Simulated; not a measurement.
**Single-point calculation, with input and output: C$_{2}$H$_{2}$N$_{2}$**

- system: C$_{2}$H$_{2}$N$_{2}$, SMILES C#N.C#N
- method: wB97X-V/6-31G*, RKS

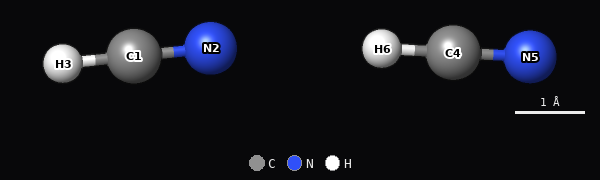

Fig. 1: The structure as given in the input (ball-and-stick view, seen at a tilt; atoms are numbered from 1 in the order of the input). Bond lengths as drawn: C–H 1.06 Å and C–N 1.14 Å.

Input:
```yaml
basis:
  gaussian: {orbitals: "6-31G*"}
crystal:
  periodic: [false, false, false]
  atoms:
    - symbol: C
      position_ang: [0.534240, -2.151890, -0.123700]
    - symbol: "N"
      position_ang: [0.253290, -1.061750, 0.040100]
    - symbol: H
      position_ang: [0.796510, -3.164650, -0.277260]
    - symbol: C
      position_ang: [-0.601130, 2.419830, 0.138420]
    - symbol: "N"
      position_ang: [-0.869790, 3.526670, 0.126840]
    - symbol: H
      position_ang: [-0.351180, 1.390370, 0.149830]
hamiltonian: {xc: {name: wB97X-V}}
```

Run on 1 thread of Intel Xeon @ 2.50GHz (Skylake/Cascade Lake), 189 GiB of memory available, shared host.

Command:
```bash
dft run input.yaml --threads 1 --pin off --max-ram 2610MiB --events-out events.jsonl --progress --plain --runs-dir runs
```

The program's output:
```
Functional definition: wB97X-V
  name "wB97X-V"
  parameter omega = 0.3/bohr
  parameter cx = 0.167
  parameter cx1 = 0.603
  parameter cx2 = 1.194
  parameter css0 = 0.556
  parameter css1 = -0.257
  parameter cos0 = 1.219
  parameter cos1 = -1.850
  parameter b = 6.0
  parameter c = 0.01
  exchange = spin_sum(e_x_unif_sr(omega)*poly(b97_u_x, 1 - cx, cx1, cx2)) + cx*exact_x_sr(omega) + exact_x_lr(omega)
  correlation = spin_sum(e_c_pw_same_spin*poly(b97_u_same, css0, css1))
      + integral(e_c_pw_opposite_spin*poly(b97_u_opposite, cos0, cos1)) + vv10(b, c)
628 factors; integrals over basis functions are off by at most 4.1e-4 eV
145 factors; integrals over basis functions are off by at most 2.1e-5 eV
mean field evaluation 1: about -5078.1404 eV, gradient 4.6e1 eV
mean field evaluation 2: about -5075.8123 eV, gradient 6.0e1 eV
mean field evaluation 4: about -5082.7251 eV, gradient 1.2e0 eV
mean field evaluation 8: about -5082.7298 eV, gradient 2.2e-2 eV
mean field -5082.72981585 eV, -186.7868755346 hartree, gradient 1.5e-5 eV, S^2 0.000000; 0 other end points of the search recorded, 0 dependent functions left out
reference -5082.72981481 eV, -186.7868754962 hartree; 14, 14 occupied and 50, 50 virtual orbitals, 628 factors
Total energy: -5082.72981481 eV, -186.7868754962 hartree
```

Results in brief:

| quantity | value |
| --- | --- |
| outcome | converged |
| total energy | −186.786875 hartree |
| basis functions | 64 |
| SCF solution under orbital rotations | stable |
| wall time | 5.4 s |
| peak memory | 0.14 GiB |
